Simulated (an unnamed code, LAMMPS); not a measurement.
# Relaxing glassy 40SiO2-28Al2O3-16Li2O-16SrO (mol %) (85 atoms), part 2 of 3

How does glassy 40SiO2-28Al2O3-16Li2O-16SrO (mol %) (85 atoms) relax, and what do bonds, charges and levels look like afterwards?

unnamed code; Kohn-Sham DFT, revPBE, PAW (set soft_2), plane waves.

The cell: 10 Si, 14 Al, 8 Li, 4 Sr and 49 O. The quench rate of 6 K/ps is many orders above laboratory rates. The starting topology of bonds comes from the classical model. The Brillouin zone is sampled at Γ only, in a cell whose shortest periodic width is 10 Å.

So far. Step 3 (Single point at the start): Neighbours are counted within 2.19 Å (O-Al), 2.08 Å (O-Si), 2.33 Å (O-Li), 3.27 Å (O-Sr).

## 4. Relaxation

The atoms are relaxed in the fixed cell, aiming at the force tolerance of the input.

input.yaml reads:

```yaml
crystal:
  lattice:
    - [10.3272, 0.0, 0.0]
    - [0.0, 10.3272, 0.0]
    - [0.0, 0.0, 10.3272]
  atoms:
    [... the 85 atom lines of step 3 ...]
kpoints:
  mp_grid: { grid: [1, 1, 1] }
hamiltonian:
  xc: revpbe
scf:
  occupations: { method: fixed }
output:
  forces: true
relax:
  f_tol: 0.05
  max_steps: 120
```

Run with:

```console
dft run input.yaml --threads 4 --pin off --max-ram 8192MiB --backend cpu --events-out ev --progress --plain --runs-dir out
```

Numbers of over 12 decimals in the logs are rounded to 6 here.

What it wrote:

```text
[...]
Crystal: 85 atoms, lattice volume = 1101.407 Å³
Basis set: ecut = 420 eV, 21559 PW (Γ), exchange–correlation on 144×144×144 points (8 copies of the dense FFT grid, shifted against one another)
Bands: 305, of which v1, the nominal top of the filled ones, is band 220 counted from 1 (219 counted from 0)
Symmetry: 1 space group operations
[...]
k-points: 1
[...]
SCF iter   1: F=—  HF=-57749.727127 eV  |F-HF|=—  |Δ(HF+E_count)|=         —  Δρ=3.71e-3  dr2=1.78e-1  ethr=1.77e-3  ⟨swp⟩=6.0  Hψ=1073  notcnv=0  defer=83
[...]
SCF iter   7: F=-57749.727089 eV  HF=-57749.727087 eV  |F-HF|=2.09e-6  |Δ(HF+E_count)|=   3.14e-5  Δρ=1.87e-5  dr2=3.59e-6  ethr=3.57e-9  ⟨swp⟩=3.0  Hψ=722  notcnv=0
SCF 1 converged in 7 iterations: F = -57749.727089 eV  dr2 = 3.59e-6
[...]
relax step   1: F+E_penalty+E_count = -57749.72708919 eV  Δ(F+E_penalty+E_count) = +0.000e0 eV  max|allowed force component| = 2.678e0 eV/Å  Δτ_max = 0.0000 Å  (7 SCF iters, dr2 threshold 6.25e-5 eV, accepted)
[... from here on, the SCF cycles and remarks between the steps are left out ...]
relax step   2: F+E_penalty+E_count = -57751.67819342 eV  Δ(F+E_penalty+E_count) = -1.951e0 eV  max|allowed force component| = 1.128e0 eV/Å  Δτ_max = 0.1993 Å  (6 SCF iters, dr2 threshold 1.00e-4 eV, accepted)
relax step   3: F+E_penalty+E_count = -57752.68667920 eV  Δ(F+E_penalty+E_count) = -1.008e0 eV  max|allowed force component| = 6.359e-1 eV/Å  Δτ_max = 0.1287 Å  (6 SCF iters, dr2 threshold 7.95e-5 eV, accepted)
relax step   4: F+E_penalty+E_count = -57752.97626778 eV  Δ(F+E_penalty+E_count) = -2.896e-1 eV  max|allowed force component| = 3.806e-1 eV/Å  Δτ_max = 0.2000 Å  (6 SCF iters, dr2 threshold 7.17e-5 eV, accepted)
relax step   5: F+E_penalty+E_count = -57753.07439582 eV  Δ(F+E_penalty+E_count) = -9.813e-2 eV  max|allowed force component| = 1.705e-1 eV/Å  Δτ_max = 0.0433 Å  (6 SCF iters, dr2 threshold 4.60e-5 eV, accepted)
relax step   6: F+E_penalty+E_count = -57753.11646454 eV  Δ(F+E_penalty+E_count) = -4.207e-2 eV  max|allowed force component| = 2.817e-1 eV/Å  Δτ_max = 0.2000 Å  (7 SCF iters, dr2 threshold 5.83e-6 eV, accepted)
relax step   7: F+E_penalty+E_count = -57753.15307270 eV  Δ(F+E_penalty+E_count) = -3.661e-2 eV  max|allowed force component| = 8.548e-2 eV/Å  Δτ_max = 0.0978 Å  (6 SCF iters, dr2 threshold 1.59e-5 eV, accepted)
relax step   8: F+E_penalty+E_count = -57753.07974731 eV  Δ(F+E_penalty+E_count) = +7.333e-2 eV  max|allowed force component| = 4.821e-1 eV/Å  Δτ_max = 0.2000 Å  (10 SCF iters, rejected (line search))
relax step   9: F+E_penalty+E_count = -57753.16953780 eV  Δ(F+E_penalty+E_count) = -1.647e-2 eV  max|allowed force component| = 5.982e-2 eV/Å  Δτ_max = 0.0644 Å  (9 SCF iters, accepted)
relax step  10: F+E_penalty+E_count = -57753.16900848 eV  Δ(F+E_penalty+E_count) = +5.293e-4 eV  max|allowed force component| = 1.249e-1 eV/Å  Δτ_max = 0.1000 Å  (9 SCF iters, rejected (line search))
relax step  11: F+E_penalty+E_count = -57753.17655836 eV  Δ(F+E_penalty+E_count) = -7.021e-3 eV  max|allowed force component| = 4.831e-2 eV/Å  Δτ_max = 0.0483 Å  (8 SCF iters, accepted)
SCF converged after 8 iterations
Free energy (F): -57753.176558 eV
[...]
Internal energy: -57753.176558 eV  (E = F + TS)
E sigma→0 (E₀):  -57753.176558 eV
Fermi energy:    3.891392 eV
[...]
--- Forces (eV/Å), atoms counted from 1 ---
  atom   1  Si     0.00572340     0.00149628    -0.01497902
  atom   2  Si     0.00738674    -0.00265780     0.00213567
  atom   3  Si     0.03582229    -0.01568370    -0.04830748
  atom   4  Si     0.00328286     0.00323113     0.02236071
  atom   5  Si     0.00403273     0.01920257    -0.00435728
  atom   6  Si     0.01372190     0.01225055     0.01821386
  atom   7  Si     0.00105661    -0.00016184    -0.01068241
  atom   8  Si     0.00345169    -0.00671142     0.01705274
  atom   9  Si     0.00347016    -0.02168349    -0.01181076
  atom  10  Si     0.01685220    -0.00340451    -0.00823216
  atom  11  Al     0.00631899    -0.00891388    -0.01047139
  atom  12  Al     0.01868055     0.00442872    -0.01054677
  atom  13  Al     0.00841562    -0.00540051    -0.00224290
  atom  14  Al     0.00671892     0.01307559    -0.00763558
[...]
atom  84  O     -0.03083876     0.01962596     0.00220251
  atom  85  O     -0.01113403    -0.00033298    -0.00000578
  max |Σ_I F_I| component: 6.79e-5 eV/Å
--- Relaxed structure (11 steps of the walk, 9 accepted, 0 SCFs on fresh bases) ---
  F+E_penalty+E_count = -57753.17655836 eV   max|allowed force component| = 4.831e-2 eV/Å
  atoms:
    - { symbol: Si, position: [0.805334, 0.447391, 0.478052] }
    - { symbol: Si, position: [0.539516, 0.731572, 0.170239] }
    - { symbol: Si, position: [0.971135, 0.778392, 0.116018] }
    - { symbol: Si, position: [0.455229, 0.271337, 0.721538] }
[...]
- { symbol: O, position: [0.622158, 0.785052, 0.296936] }
```

Elapsed: 46 s, on 4 threads of Intel Xeon Platinum 8375C at 2.90GHz (Ice Lake), shared host; peak memory 1.4 GiB.

The steps of the relaxation:

| step | energy less that of the first step (eV) | largest force component (eV/Å) |
| --- | --- | --- |
| 1 | 0.0000 | 2.6784 |
| 2 | -1.9511 | 1.1281 |
| 3 | -2.9596 | 0.6359 |
| 4 | -3.2492 | 0.3806 |
| 5 | -3.3473 | 0.1705 |
| 6 | -3.3894 | 0.2817 |
| 7 | -3.4260 | 0.0855 |
| 8 | -3.3527 | 0.4821 |
| 9 | -3.4424 | 0.0598 |
| 10 | -3.4419 | 0.1249 |
| 11 | -3.4495 | 0.0483 |

Relaxation steps 8, 10 were tried and not accepted.

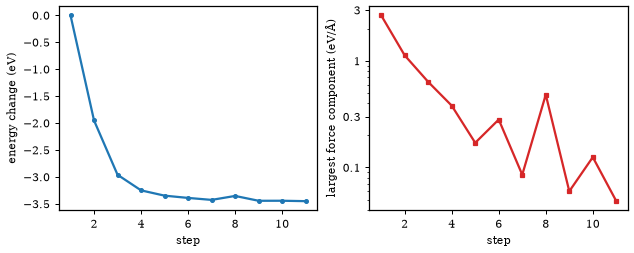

Energy and largest force along the relaxation.

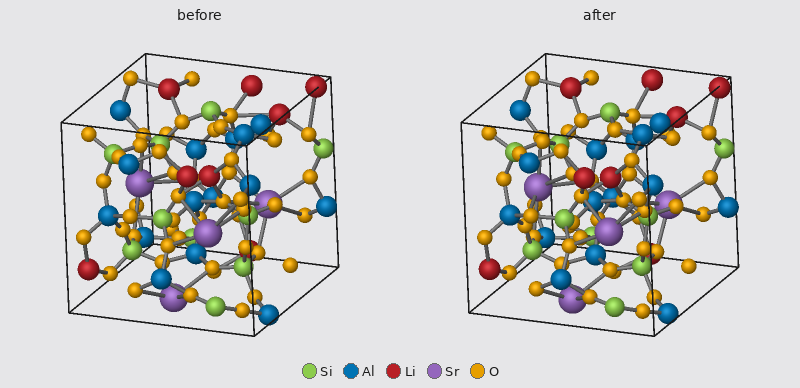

The structure before and after the relaxation, drawn at the same scale. Bonds to atoms that aren't drawn are left out.

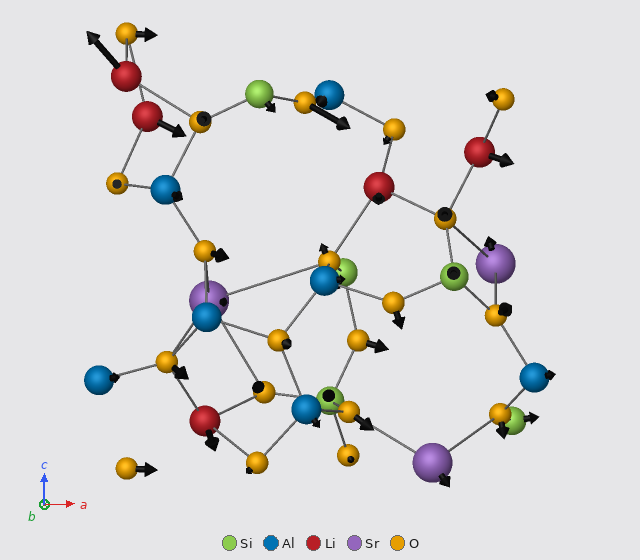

Displacements in the relaxation, exaggerated; the longest in the cell stands for 0.34 Å. Drawn is a slice 4 Å thick, seen along the normal of the ac plane. Bonds to atoms that aren't drawn are left out.

The atoms that moved most (Å):

| atom | dx | dy | dz | length |
| --- | --- | --- | --- | --- |
| O59 | 0.228 | -0.223 | -0.121 | 0.341 |
| Li28 | -0.203 | -0.052 | 0.234 | 0.313 |
| O58 | -0.225 | -0.210 | -0.019 | 0.308 |
| Sr36 | 0.261 | 0.020 | -0.120 | 0.289 |
| O69 | -0.207 | 0.033 | 0.145 | 0.255 |
| O73 | -0.039 | 0.120 | 0.216 | 0.251 |
| O41 | -0.204 | -0.126 | -0.010 | 0.239 |
| Li30 | -0.159 | 0.119 | -0.093 | 0.219 |

The relaxation changed the energy by -40.6 meV/atom, and atoms moved by 0.14 Å r.m.s., 0.34 Å at most.

## 5. Distances and neighbours after relaxation

Bonds before and after, by the cutoffs listed below:

| pair | bonds before | bonds after | mean before (Å) | mean after (Å) | spread before (Å) | spread after (Å) |
| --- | --- | --- | --- | --- | --- | --- |
| O-Al | 57 | 57 | 1.779 | 1.803 | 0.080 | 0.060 |
| O-Si | 40 | 40 | 1.615 | 1.651 | 0.027 | 0.029 |
| O-Li | 31 | 32 | 2.117 | 2.077 | 0.191 | 0.197 |
| O-Sr | 26 | 27 | 2.723 | 2.665 | 0.195 | 0.208 |

Density 2.79 g/cm³, 12.96 Å³ an atom.

g(r), total and by pair (bins of 0.2 Å):

| r (Å) | total | O-O | O-Al | O-Si | O-Li | O-Sr | Al-Al |
| --- | --- | --- | --- | --- | --- | --- | --- |
| 1.50 | 0.05 | 0.00 | 0.00 | 0.36 | 0.00 | 0.00 | 0.00 |
| 1.70 | 2.99 | 0.00 | 6.60 | 12.80 | 0.00 | 0.00 | 0.00 |
| 1.90 | 1.32 | 0.00 | 4.51 | 0.00 | 4.29 | 0.00 | 0.00 |
| 2.10 | 0.31 | 0.00 | 0.15 | 0.00 | 2.60 | 0.00 | 0.00 |
| 2.30 | 0.16 | 0.00 | 0.00 | 0.00 | 1.25 | 0.41 | 0.00 |
| 2.50 | 0.38 | 0.22 | 0.10 | 0.00 | 0.34 | 3.90 | 0.00 |
| 2.70 | 1.48 | 3.46 | 0.08 | 0.00 | 0.30 | 2.52 | 0.00 |
| 2.90 | 1.31 | 2.59 | 0.15 | 0.00 | 0.77 | 1.08 | 1.51 |
| 3.10 | 1.11 | 1.41 | 0.26 | 0.18 | 0.47 | 0.71 | 3.18 |
| 3.30 | 0.94 | 0.64 | 0.77 | 0.32 | 0.61 | 0.20 | 2.07 |
| 3.50 | 0.74 | 0.68 | 0.88 | 0.73 | 1.10 | 0.36 | 1.10 |
| 3.70 | 0.93 | 0.80 | 1.07 | 1.44 | 0.90 | 0.98 | 0.32 |
| 3.90 | 0.99 | 0.61 | 1.35 | 1.47 | 1.26 | 1.62 | 0.28 |
| 4.10 | 1.05 | 0.74 | 1.53 | 1.54 | 1.26 | 0.40 | 0.26 |
| 4.30 | 1.20 | 0.62 | 1.80 | 2.12 | 1.44 | 1.32 | 0.47 |
| 4.50 | 1.23 | 0.69 | 1.87 | 1.68 | 1.55 | 1.54 | 0.87 |
| 4.70 | 0.90 | 0.94 | 0.85 | 0.81 | 0.87 | 1.42 | 0.60 |
| 4.90 | 0.93 | 1.20 | 0.69 | 0.74 | 0.89 | 0.84 | 1.29 |
| 5.10 | 1.08 | 1.60 | 0.62 | 0.66 | 0.64 | 1.21 | 1.36 |

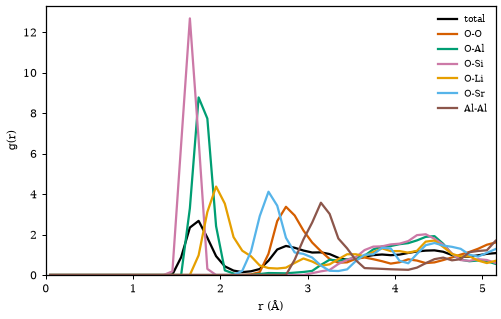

Pair distribution functions, lightly smoothed.

Bonds by pair of elements; cutoffs follow the first minimum of g(r), held within bounds set by covalent radii, and pairs that aren't listed don't count as bonded:

| pair A-B | cutoff (Å) | bonds | mean length (Å) | spread (Å) | shortest (Å) | B about A | A about B |
| --- | --- | --- | --- | --- | --- | --- | --- |
| O-Al | 2.33 | 57 | 1.80 | 0.06 | 1.71 | 1.16 | 4.07 |
| O-Si | 2.08 | 40 | 1.65 | 0.029 | 1.59 | 0.816 | 4 |
| O-Li | 2.58 | 32 | 2.08 | 0.197 | 1.82 | 0.653 | 4 |
| O-Sr | 3.27 | 27 | 2.67 | 0.208 | 2.33 | 0.551 | 6.75 |

How many atoms have how many bonded neighbours:

| element | mean | 2 | 3 | 4 | 5 | 7 | 8 |
| --- | --- | --- | --- | --- | --- | --- | --- |
| Al | 4.07 | 0 | 0 | 13 | 1 | 0 | 0 |
| Li | 4 | 0 | 1 | 6 | 1 | 0 | 0 |
| O | 3.18 | 6 | 29 | 13 | 1 | 0 | 0 |
| Si | 4 | 0 | 0 | 10 | 0 | 0 | 0 |
| Sr | 6.75 | 0 | 0 | 0 | 1 | 2 | 1 |

Bond angles, per cent of each kind in bins of 5°:

| angle (°) | O-Al-O | O-Sr-O | O-Si-O | O-Li-O | Al-O-Si |
| --- | --- | --- | --- | --- | --- |
| 55–60 | 0.0 | 8.8 | 0.0 | 0.0 | 0.0 |
| 60–65 | 0.0 | 8.8 | 0.0 | 0.0 | 0.0 |
| 65–70 | 0.0 | 3.8 | 0.0 | 0.0 | 0.0 |
| 70–75 | 0.0 | 7.5 | 0.0 | 6.1 | 0.0 |
| 75–80 | 1.1 | 5.0 | 0.0 | 6.1 | 0.0 |
| 80–85 | 0.0 | 5.0 | 0.0 | 6.1 | 0.0 |
| 85–90 | 1.1 | 6.2 | 0.0 | 2.0 | 0.0 |
| 90–95 | 5.7 | 3.8 | 1.7 | 8.2 | 3.0 |
| 95–100 | 5.7 | 2.5 | 0.0 | 8.2 | 3.0 |
| 100–105 | 27.3 | 3.8 | 10.0 | 6.1 | 0.0 |
| 105–110 | 19.3 | 2.5 | 38.3 | 14.3 | 3.0 |
| 110–115 | 18.2 | 11.3 | 43.3 | 8.2 | 0.0 |
| 115–120 | 13.6 | 3.8 | 6.7 | 6.1 | 0.0 |
| 120–125 | 2.3 | 1.2 | 0.0 | 2.0 | 12.1 |
| 125–130 | 1.1 | 3.8 | 0.0 | 12.2 | 9.1 |
| 130–135 | 1.1 | 7.5 | 0.0 | 4.1 | 21.2 |
| 135–140 | 0.0 | 2.5 | 0.0 | 2.0 | 12.1 |
| 140–145 | 0.0 | 1.2 | 0.0 | 2.0 | 6.1 |
| 145–150 | 1.1 | 3.8 | 0.0 | 2.0 | 15.2 |
| 150–155 | 2.3 | 2.5 | 0.0 | 2.0 | 3.0 |
| 155–160 | 0.0 | 1.2 | 0.0 | 2.0 | 6.1 |
| 160–165 | 0.0 | 2.5 | 0.0 | 0.0 | 0.0 |
| 165–170 | 0.0 | 1.2 | 0.0 | 0.0 | 6.1 |

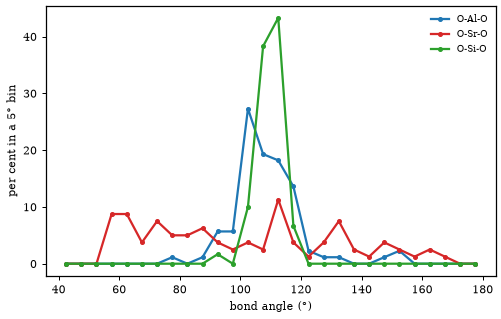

Distributions of the most common bond angles.

Bond angles (no mean is given where the spread exceeds 20°):

| angle | count | mean (°) | spread (°) |
| --- | --- | --- | --- |
| O-Al-O | 88 | 109 | 11.6 |
| O-Sr-O | 80 | - | - |
| O-Si-O | 60 | 109 | 4.1 |
| O-Li-O | 49 | - | - |
| Al-O-Si | 33 | 135 | 17 |

Oxygen atoms by the number of network formers (Si, P, Ge, B, Al, As, Ga) bound to them:

| network formers bound to O | O atoms | per cent |
| --- | --- | --- |
| 0 | 0 | 0 |
| 1 | 7 | 14.3 |
| 2 | 36 | 73.5 |
| 3 | 6 | 12.2 |

Network units: each former by its oxygen neighbours and how many of them bridge to another former:

| former | O neighbours | bridging O | atoms |
| --- | --- | --- | --- |
| Si | 4 | 3 | 5 |
| Si | 4 | 4 | 5 |
| Al | 4 | 3 | 2 |
| Al | 4 | 4 | 11 |
| Al | 5 | 5 | 1 |

Bond length by coordination (bonds to H left out):

| element | coordination | atoms | mean bond length (Å) |
| --- | --- | --- | --- |
| Al | 4 | 13 | 1.79 |
| Al | 5 | 1 | 1.89 |
| Li | 3 | 1 | 1.88 |
| Li | 4 | 6 | 2.08 |
| Li | 5 | 1 | 2.19 |
| O | 2 | 6 | 1.68 |
| O | 3 | 29 | 1.93 |
| O | 4 | 13 | 2.09 |
| O | 5 | 1 | 2.07 |
| Sr | 5 | 1 | 2.55 |
| Sr | 7 | 2 | 2.67 |
| Sr | 8 | 1 | 2.74 |

Rings of the network by King's shortest-path rule, up to 12 atoms, one path for each pair of neighbours; H, halogens, alkali and alkaline-earth atoms are left out, and the last column divides by all other atoms, bonded or not:

| ring size (atoms) | rings | per network atom |
| --- | --- | --- |
| 4 | 1 | 0.014 |
| 6 | 2 | 0.027 |
| 8 | 8 | 0.11 |
| 10 | 12 | 0.164 |
| 12 | 13 | 0.178 |

First main peaks of g(r), for some of the pairs, lie near 2.8 Å (O-O), 1.8 Å (O-Al), 1.6 Å (O-Si), 2.0 Å (O-Li), 2.6 Å (O-Sr) and 3.2 Å (Al-Al). Counting bonds as in the table, 93 % of Al atoms have 4, 75 % of Li atoms have 4, 59 % of O atoms have 3 and all Si atoms have 4 bonded neighbours. The O-Al-O angle averages 109° with a spread of 12°. 74 % of the oxygens bridge two formers (Si and Al) and 14 % are non-bridging; 12 % join three. The commonest Al unit has 4 oxygens, 4 of them shared with other formers (11 of 14 atoms). Rings of 12 atoms are the most common (36 % of those counted); sizes run from 4 to 12, where the search stops.

(Continued in part 3 of 3.)

[Logs are printed without paths, hosts, clocks, repeated set-up lines and the standing remarks that a program may print on its own settings, such as how far it seeks lower states.]

[Hosts, paths, dates, database ids (printed as entryN), source tags and the programs' standing remarks are cut or masked in the printed files.]
